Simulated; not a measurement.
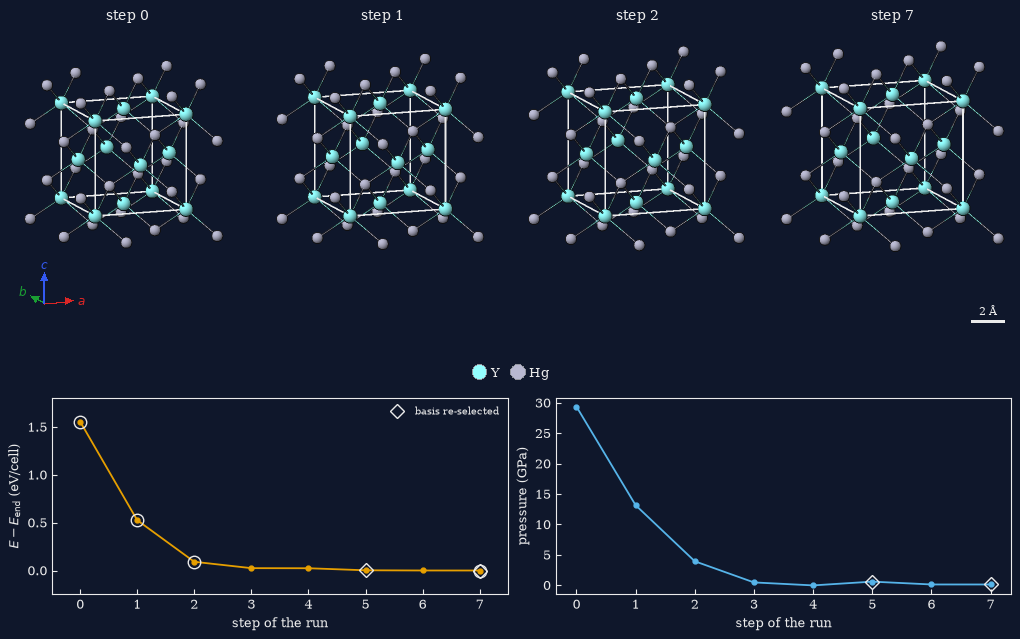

Frames of a relaxation of crystalline YHg (built on the zinc blende_216 type) (coarse preliminary run), marked on the history of the run. Style: ball-and-stick. Shown: the conventional cell (4 times the calculation's cell), slightly off an axis. Lengths and directions refer to the drawn axes.

Case: zinc blende type (F-43m, No. 216).

All numbers below come from DFT PBE, scalar-relativistic, plane waves, PAW.

Input file:
```yaml
crystal:
  lattice:
    - [0.0, 2.977797055, 2.977797055]
    - [2.977797055, 0.0, 2.977797055]
    - [2.977797055, 2.977797055, 0.0]
  atoms:
    - { symbol: "Y", position: [0.0, 0.0, 0.0] }
    - { symbol: Hg, position: [0.75, 0.75, 0.75] }
basis:
  ecutwfc: 420
kpoints:
  mp_grid: { grid: [6, 6, 6] }
hamiltonian:
  xc: pbe
scf:
  occupations: { method: gaussian, width: 0.1 }
  lower_state_search: "off"
output:
  forces: true
  stress: true
  eigenvalues: true
relax:
  adjacent_minimum: "off"
  f_tol: 0.04
  max_steps: 70
  cell: { stress_tol: 0.4 }
```

Run as
```bash
dft run input.yaml --threads 1 --pin off --max-ram 2560MiB --backend cpu --events-out ev --progress --plain --runs-dir out
```

Q: What happens along the run?

A: The energy falls by 1.556 eV per cell of the calculation in 5 accepted moves (7 points after the start). All forces vanish by symmetry, so only the cell relaxes. Pressure: 29.36 GPa at the start and 0.12 GPa at the end. The SCF was repeated twice at an unchanged geometry on a basis and grid sized afresh for the cell, which shifted the energy by 21.3 meV per cell of the calculation at most. The atoms keep their places relative to the cell (all moves are under 0.005 Å). The volume changes by +44.8 %, with a = b = c 5.956 → 6.738 Å (+13.1 %). Among the contacts that change: Y1–Hg2 2.579 → 2.918 Å. The space group stays F-43m (No. 216). From step 0 to 1: volume +15.3 %, energy −1.030 eV per cell of the calculation. From step 1 to 2: volume +14.2 %, energy −0.434 eV per cell of the calculation. From step 2 to 7: volume +10.0 %, energy −91.0 meV per cell of the calculation.

```
step  E − E(0), meV/atom  pressure, GPa  volume, Å³/atom                      note
   0                0.00          29.36           26.405                          
   1             -515.16          13.16           30.458                          
   2             -732.33           3.94           34.773                          
   3             -765.55           0.46           37.313                          
   4             -766.05          -0.03           37.731                          
   5             -776.71           0.59           37.731  same geometry, new basis
   6             -777.78           0.12           38.242                          
   7             -777.83           0.12           38.242  same geometry, new basis
```

Timing: the PBE cell relaxation behind this (2 atoms in its input) took 15 s of wall time on one thread of Intel Xeon 6975P-C (Granite Rapids), with a peak memory of 0.37 GiB. The host was shared with other jobs. The program was a development build.
